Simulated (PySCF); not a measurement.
NMR shielding calculation of CH₉FGeSi₂

- system: CH₉FGeSi₂
- method: GIAO PBE0/pcSseg-1 NMR shielding, non-relativistic, gas phase (PySCF 2.14.0)

The geometry comes from this level: GFN2-xTB, normal-mode sample at 1000 K. It belongs to a series of runs on one base structure; here: normal-mode sample 5 at 1000 K. Figures and captions count atoms from 1; the log counts them from 0 in places.

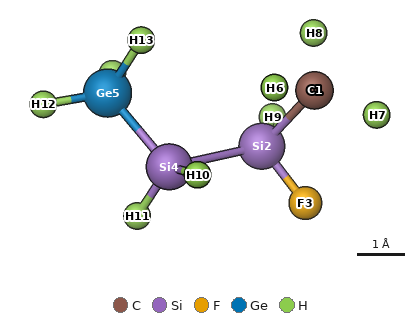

**Figure 1.** The input geometry (ball-and-stick view, seen at a tilt; atoms are numbered from 1 in the order of the input). Sticks mark near contacts.

## Input file
```
{"job": {"kind": "nmr", "xc": "PBE0", "basis": "pcSseg-1"}, "charge": 0, "multiplicity": 1}
C      2.029780    -0.193565     1.028870
Si     1.029883     0.799265    -0.344497
F      2.178130     0.971981    -1.359377
Si    -0.695199    -0.543582    -1.202861
Ge    -2.370877    -0.119291     0.111854
H      1.331591    -1.620307     0.882803
H      3.454189    -0.182861     0.770202
H      1.699356     0.366164     2.255260
H      0.982795     2.062787     0.353787
H      0.098376    -1.876649    -1.290138
H     -1.245498     0.122447    -2.357259
H     -3.634756    -0.578628    -0.406695
H     -1.796817    -0.819918     1.352520
H     -2.512277     1.252974     0.578974
```

The first line tells a small driver script what to run in PySCF; the rest is the geometry in Å.

Command:
```bash
OMP_NUM_THREADS=1 python <driver script> task.json out
```

## What the program printed
```
coarse grid: 52968 points
cycle   1  E = -2798.2158290645  dE = -6.318e-01  |g| = 9.777e-01  |ddm| = 3.367e+00
cycle   2  E = -2798.1446449422  dE =  7.118e-02  |g| = 1.148e+00  |ddm| = 1.512e+00
cycle   3  E = -2798.2936214423  dE = -1.490e-01  |g| = 1.624e-01  |ddm| = 1.070e+00
cycle   4  E = -2798.2975124823  dE = -3.891e-03  |g| = 5.064e-02  |ddm| = 1.705e-01
cycle   5  E = -2798.2977783754  dE = -2.659e-04  |g| = 9.627e-03  |ddm| = 3.842e-02
cycle   6  E = -2798.2977979630  dE = -1.959e-05  |g| = 4.359e-03  |ddm| = 1.189e-02
cycle   7  E = -2798.2978029750  dE = -5.012e-06  |g| = 9.042e-04  |ddm| = 4.278e-03
final grid: 108056 points
cycle   8  E = -2798.2978298116  dE =  1.813e-07  |g| = 1.357e-03  |ddm| = 3.231e-03
cycle   9  E = -2798.2978289442  dE =  8.674e-07  |g| = 2.263e-03  |ddm| = 3.269e-03
cycle  10  E = -2798.2978302909  dE = -1.347e-06  |g| = 1.852e-04  |ddm| = 1.956e-03
cycle  11  E = -2798.2978303003  dE = -9.398e-09  |g| = 3.302e-05  |ddm| = 2.191e-04
cycle  12  E = -2798.2978303005  dE = -1.719e-10  |g| = 2.475e-06  |ddm| = 3.393e-05
```

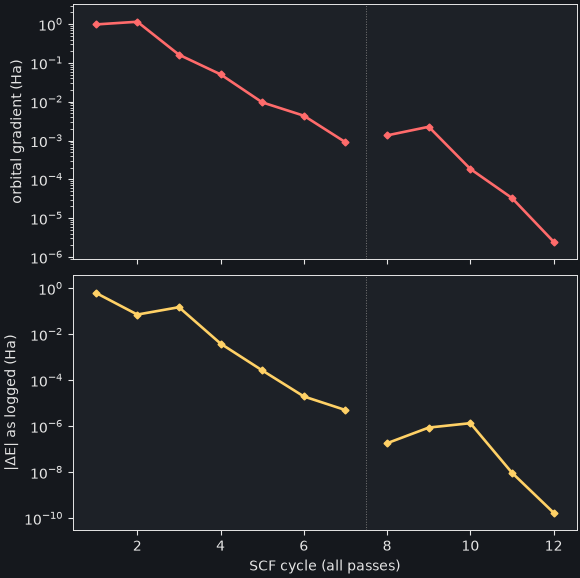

**Figure 2.** Convergence of the self-consistent field: orbital gradient and size of the energy change against the SCF cycle. The dotted line marks the change from a coarse to the final integration grid. The first 7 cycles use a coarse grid, the final grid takes over at cycle 8, and the field converges after 12 cycles in all.

```
converged SCF energy = -2798.2978303005

GIAO shielding tensors (ppm)
atom      isotropic    diamagn.    paramagn.     s11        s22        s33       span
  0 C       74.804     258.076    -183.272     54.628     72.854     96.930     42.302
  1 Si     321.177     877.396    -556.219    252.308    325.028    386.194    133.886
  2 F      361.874     466.103    -104.229    305.156    364.348    416.119    110.964
  3 Si     465.928     882.995    -417.066    402.107    456.429    539.249    137.142
  4 Ge    1728.230    2761.934   -1033.705   1623.865   1668.141   1892.683    268.818
  5 H       22.978      24.341      -1.362     20.481     23.268     25.185      4.704
  6 H       22.547      22.395       0.151     20.744     21.243     25.653      4.909
  7 H       23.663      24.902      -1.239     21.816     22.859     26.313      4.497
  8 H       25.731      29.993      -4.262     23.171     24.127     29.894      6.723
  9 H       26.969      28.613      -1.645     23.850     24.978     32.079      8.229
 10 H       27.522      30.571      -3.049     22.701     25.530     34.335     11.633
 11 H       29.245      31.287      -2.042     21.638     22.928     43.168     21.530
 12 H       27.940      30.177      -2.237     20.863     24.159     38.798     17.935
 13 H       29.287      31.528      -2.241     21.773     24.150     41.939     20.166
```

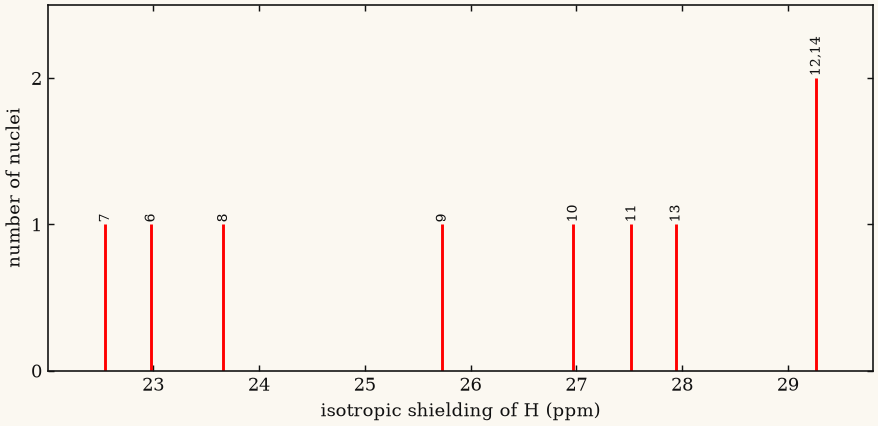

**Figure 3.** Isotropic shieldings of the hydrogen nuclei in this fixed geometry, labelled by atom number; shielding grows to the right, so chemical shift grows to the left. The least shielded is H7 (22.5 ppm), the most shielded H14 (29.3 ppm).

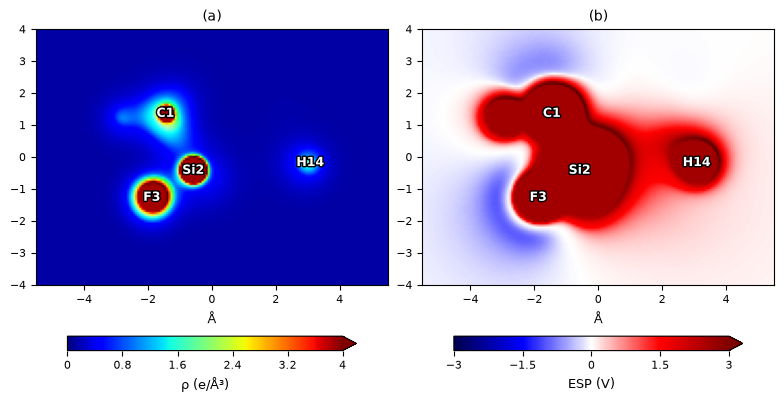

**Figure 4.** (a) total electron density; (b) molecular electrostatic potential on the plane of atoms C1, Si2 and F3. Atoms in the plane: C, Si, F and H. C–Si (1.97 Å): ρ at the midpoint is about 0.85 e/Å³.

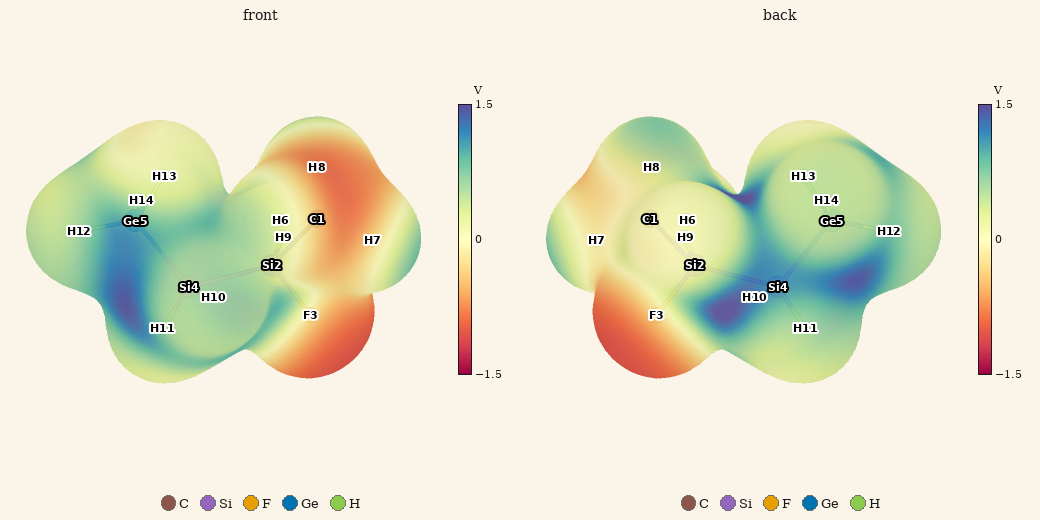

**Figure 5.** The electrostatic potential painted on the density surface at 0.002 e/bohr³, seen face on and from behind; the colour scale runs from red (negative) to blue (positive). A positive charge is drawn to the negative regions and a negative charge to the positive ones. Its dipole moment is 2.14 D.

## Summary

- outcome: converged
- total energy: −2798.297830 hartree
- HOMO: −7.79 eV
- LUMO: −0.98 eV
- dipole moment: 2.14 D
- isotropic shielding, C: 74.8 ppm
- isotropic shielding, Si: 321.2 to 465.9 ppm
- isotropic shielding, F: 361.9 ppm
- isotropic shielding, Ge: 1728.2 ppm
- isotropic shielding, H: 22.5 to 29.3 ppm
- hardware: 1 CPU thread, shared host
- wall time: 53 s
- peak memory: 0.73 GiB

Spin–orbit coupling is left out, which matters for the heavy atoms.

Hardware used: one thread of Arm Neoverse N1. The machine was shared with other jobs.
